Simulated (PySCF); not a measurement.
## Geometry relaxation of C3H6O

- system: C3H6O, SMILES C=CCO
- method: PBE0-D3(BJ)/def2-SVP geometry optimisation from a GFN2-xTB Hessian, gas phase (PySCF 2.14.0)

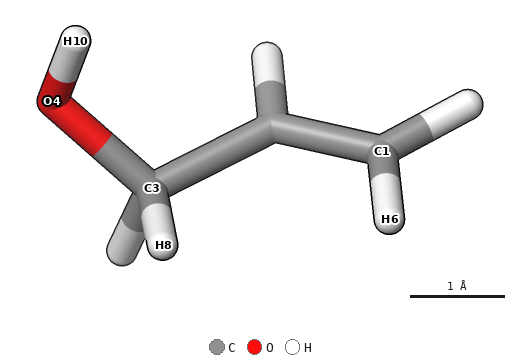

Fig. 1: The structure as given in the input (stick view, seen at a tilt; atoms are numbered from 1 in the order of the input). Bond lengths as drawn: C–C 1.32 to 1.50 Å, C–H 1.08 to 1.10 Å, C–O 1.41 Å and H–O 0.96 Å.

Input file
```
{"job": {"kind": "geom", "xc": "PBE0", "basis": "def2-SVP", "d3": "d3bj", "grid": 1, "maxiter": 40}, "charge": 0, "multiplicity": 1}
C      1.520210    -0.425336    -0.033859
C      0.499958     0.404409     0.070562
C     -0.892247     0.097037    -0.397067
O     -1.872951     0.418402     0.566997
H      2.506397    -0.164193     0.309980
H      1.413812    -1.398788    -0.484880
H      0.615347     1.378120     0.527794
H     -0.969393    -0.959029    -0.693820
H     -1.134203     0.718882    -1.265657
H     -1.678048    -0.064849     1.377423
```

The first line tells a small driver script what to run in PySCF; the rest is the geometry in Å.

Command:
```bash
OMP_NUM_THREADS=1 python <driver script> task.json out
```

What the program printed
```
step      E/eV     max force
  0     -5244.98934   0.9359
  1     -5245.02007   0.2533
  2     -5245.01859   0.2244
  3     -5245.02320   0.0550
  4     -5245.02341   0.0119
```

Trajectory as extended XYZ (Å, eV, eV/Å), 5 frames, from step=0 to step=4
```
10
Properties=species:S:1:pos:R:3:forces:R:3 step=0 energy=-5244.98934
C     1.5202   -0.4253   -0.0339    0.2970  -0.1310   0.0030
C     0.5000    0.4044    0.0706   -0.9200  -0.0360  -0.1680
C    -0.8922    0.0970   -0.3971   -0.1480   0.1360   0.6470
O    -1.8730    0.4184    0.5670    0.0830   0.1100  -0.0650
H     2.5064   -0.1642    0.3100    0.5710   0.1860   0.2050
H     1.4138   -1.3988   -0.4849   -0.1110  -0.5860  -0.2510
H     0.6153    1.3781    0.5278    0.1060   0.5050   0.2120
H    -0.9694   -0.9590   -0.6938    0.0780  -0.2120  -0.2420
H    -1.1342    0.7189   -1.2657   -0.0370   0.0670  -0.2640
H    -1.6780   -0.0648    1.3774    0.0820  -0.0370  -0.0770
10
Properties=species:S:1:pos:R:3:forces:R:3 step=1 energy=-5245.02007
C     1.5043   -0.4403    0.0063   -0.0710  -0.0800  -0.0490
C     0.4908    0.4287    0.0338    0.1070   0.1330   0.0430
C    -0.9082    0.1266   -0.4029   -0.0610  -0.1090  -0.0650
O    -1.8505    0.3726    0.6128    0.0940  -0.1490   0.1190
H     2.5093   -0.1614    0.3367   -0.0230  -0.0160  -0.0010
H     1.3690   -1.4699   -0.3606    0.0070   0.1900   0.0550
H     0.6490    1.4524    0.4135   -0.0070  -0.1960  -0.0500
H    -0.9598   -0.9167   -0.7908   -0.0200   0.1500   0.0640
H    -1.1857    0.7914   -1.2426    0.0170  -0.0680   0.0860
H    -1.6092   -0.1787    1.3712   -0.0420   0.1470  -0.2020
10
Properties=species:S:1:pos:R:3:forces:R:3 step=2 energy=-5245.01859
C     1.5238   -0.4291   -0.0330    0.0370   0.0250   0.0310
C     0.4827    0.3977    0.0762    0.1100  -0.0010   0.0460
C    -0.9081    0.0972   -0.3858    0.0700   0.0410  -0.2060
O    -1.8756    0.4256    0.5702   -0.1150   0.0960  -0.0580
H     2.5244   -0.1494    0.3172   -0.1060  -0.0260  -0.0490
H     1.4137   -1.4183   -0.4898    0.0190  -0.0290   0.0120
H     0.6159    1.3824    0.5420   -0.0280   0.0230  -0.0210
H    -0.9726   -0.9590   -0.7165   -0.0070  -0.0350   0.0170
H    -1.1394    0.7102   -1.2752    0.0080   0.0110   0.0300
H    -1.6559   -0.0525    1.3722    0.0120  -0.1050   0.1980
10
Properties=species:S:1:pos:R:3:forces:R:3 step=3 energy=-5245.02320
C     1.5101   -0.4359   -0.0079    0.0230   0.0080  -0.0010
C     0.4889    0.4187    0.0490   -0.0490  -0.0180  -0.0150
C    -0.9067    0.1142   -0.4003    0.0050  -0.0090   0.0540
O    -1.8603    0.3872    0.5948   -0.0110   0.0310  -0.0200
H     2.5113   -0.1607    0.3325    0.0170   0.0040   0.0060
H     1.3843   -1.4454   -0.4118   -0.0070  -0.0400  -0.0090
H     0.6338    1.4230    0.4636    0.0100   0.0400   0.0120
H    -0.9637   -0.9321   -0.7622    0.0060  -0.0110  -0.0150
H    -1.1693    0.7599   -1.2544   -0.0050   0.0150  -0.0250
H    -1.6196   -0.1243    1.3741    0.0120  -0.0210   0.0150
10
Properties=species:S:1:pos:R:3:forces:R:3 step=4 energy=-5245.02341
C     1.5102   -0.4359   -0.0075    0.0040  -0.0070  -0.0010
C     0.4892    0.4199    0.0482   -0.0010   0.0040   0.0010
C    -0.9070    0.1154   -0.3984    0.0060   0.0050  -0.0090
O    -1.8595    0.3883    0.5969   -0.0050   0.0040   0.0070
H     2.5126   -0.1598    0.3306   -0.0020  -0.0020  -0.0020
H     1.3822   -1.4485   -0.4060    0.0000   0.0000   0.0020
H     0.6373    1.4269    0.4586   -0.0010   0.0000  -0.0020
H    -0.9631   -0.9304   -0.7633   -0.0010  -0.0030   0.0000
H    -1.1698    0.7620   -1.2531    0.0000   0.0000  -0.0010
H    -1.6233   -0.1331    1.3715    0.0010  -0.0010   0.0050
```

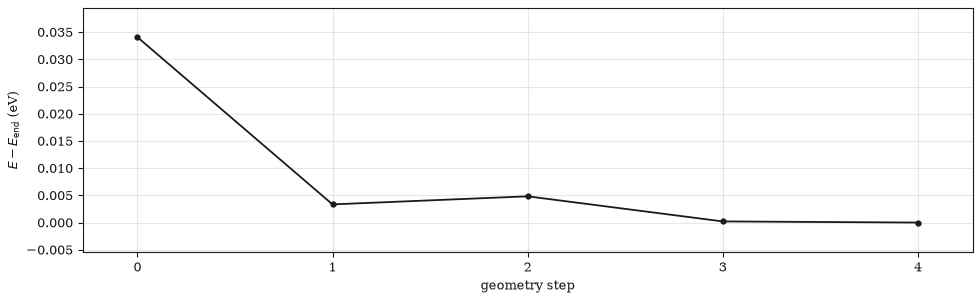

Fig. 2: Progress of the relaxation, step by step (steps are counted from 0).

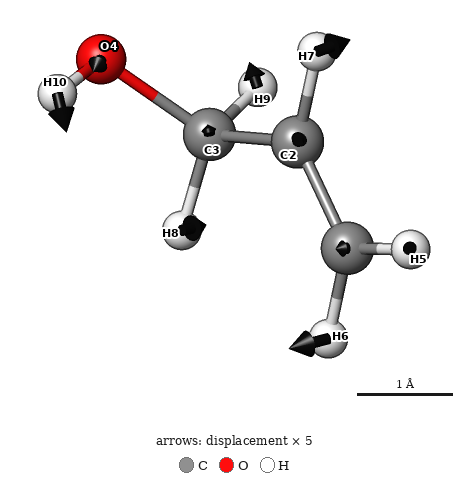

Fig. 3: The starting structure with the displacements as black arrows, magnified 5 times (ball-and-stick view, seen at a tilt). The two geometries are laid on each other by the best rigid fit. H6 moves most after the best rigid fit: 0.098 Å. Largest moves by element: H 0.098 Å, O 0.045 Å, C 0.030 Å. Distances before and after: C1–H6 1.078 → 1.096 Å, C1–H5 1.077 → 1.093 Å, C1–C2 1.319 → 1.333 Å, C3–H8 1.100 → 1.109 Å. The energy falls by 0.034 eV in 4 geometry steps. Largest force component: 0.92 eV/Å at the start, 0.009 eV/Å at the end. (Atoms are counted from 1 in the order of the input.)

Summary

```json
{"quantity": "outcome", "value": "converged"}
{"quantity": "total energy", "value": "−192.751057 hartree"}
{"quantity": "hardware", "value": "1 CPU thread, shared host"}
{"quantity": "wall time", "value": "11 s"}
{"quantity": "peak memory", "value": "0.34 GiB"}
```

Hardware: one thread of Arm Neoverse V1. The machine was shared with other jobs.
